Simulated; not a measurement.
```yaml
crystal:
  periodic: [false, false, false]
  atoms:
    - {symbol: B, position_ang: [0.016000, -0.893800, 0.308100]}
    - {symbol: Mg, position_ang: [0.031200, 1.153400, -0.433300]}
    - {symbol: H, position_ang: [0.734500, -1.355100, 1.113100]}
    - {symbol: H, position_ang: [-0.778700, -1.726300, -0.061600]}
    - {symbol: H, position_ang: [0.039500, 2.756000, -0.959600]}
basis:
  gaussian: {orbitals: def2-TZVPP}
hamiltonian: {xc: pbe, dispersion: d4}
output: {forces: true}
```

Geometry: atoms displaced at random (about 0.03 Å) from a stationary point of GFN2-xTB.

What structure does this define?

The molecule is BH3Mg. Its SMILES string is `[BH2][MgH]`. Among its groups: B–H bond. All atoms lie on one plane. Coordination: 1 B trigonal planar; 1 Mg linear.

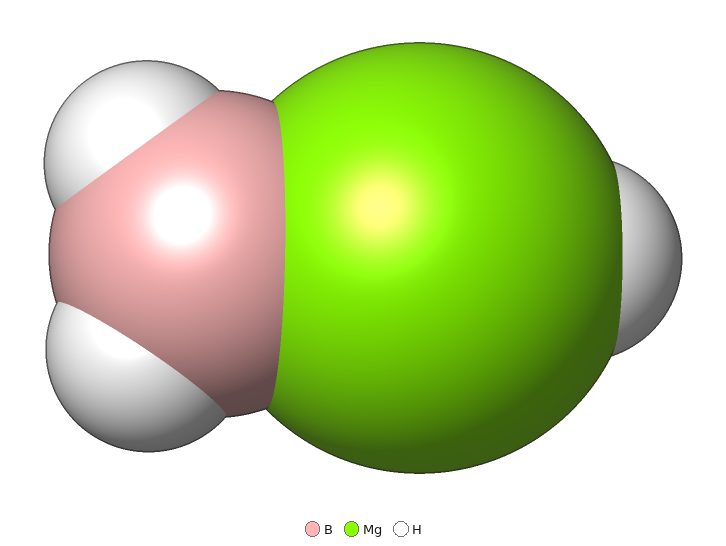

The picture comes from a calculation with the program.

The PBE-D4/def2-TZVPP run behind this (5 atoms in its input) needed 0.5 s of wall time on 4 threads (processor not recorded). The program was a development build.
